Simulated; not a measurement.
```yaml
atoms:
  - { symbol: Al, position_ang: [0.5312, 0.0154, 0.0861] }
  - { symbol: F, position_ang: [1.1745, 0.0487, 1.6379] }
  - { symbol: N, position_ang: [1.6825, 0.0601, -1.2528] }
  - { symbol: H, position_ang: [1.4446, 0.0459, -2.2388] }
  - { symbol: H, position_ang: [2.6901, 0.1028, -1.1403] }
  - { symbol: N, position_ang: [-1.2201, -0.0612, -0.0455] }
  - { symbol: H, position_ang: [-1.7847, -0.0862, 0.8035] }
  - { symbol: H, position_ang: [-1.7944, -0.0877, -0.8798] }
  - { symbol: N, position_ang: [-1.2772, -0.0427, 3.0241] }
  - { symbol: H, position_ang: [-0.6531, -0.7936, 3.3643] }
  - { symbol: H, position_ang: [-0.7936, 0.7986, 3.3814] }
```

The calculation used an electronic-structure code, UKS B3LYP-D4/def2-SVP.

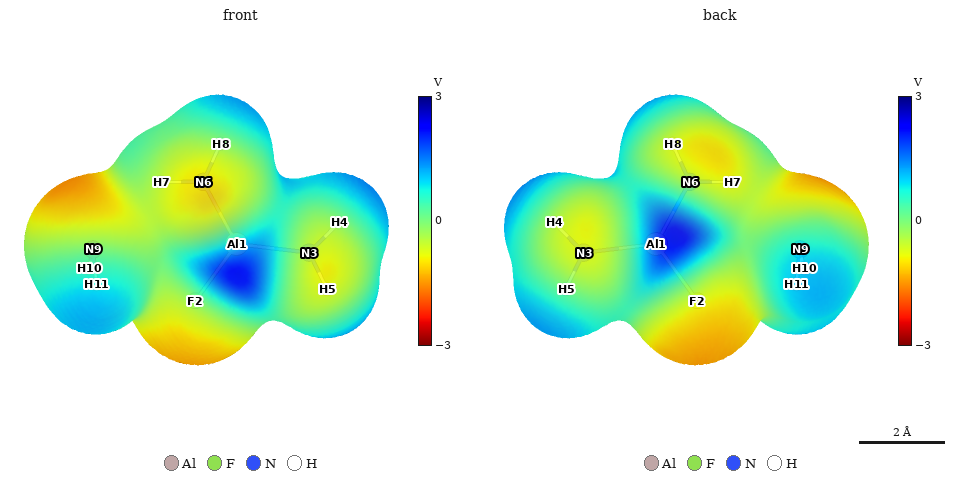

AlFH4N2···NH2 (doublet). The electrostatic potential painted on the density surface at 0.002 e/bohr³, seen from the front and from behind; red is negative and blue positive.

**Which sites attract a positive test charge, and which a negative one?**

A positive charge is drawn to the negative regions and a negative charge to the positive ones. The most negative region (about −1.5 V) lies over N9, the most positive (about +2.2 V) over Al1. N9 is a likely acceptor of a hydrogen bond.

Time and hardware: the B3LYP-D4/def2-SVP relaxation behind this (11 atoms in its input) took 16 s on 4 threads of Arm Neoverse V2, with a peak memory of 0.31 GiB. The command was `dft run input.yaml --threads 4 --pin off --max-ram 5120MiB --backend cpu --events-out ev --progress --plain --runs-dir out`. The host was shared, and the program was a development build.
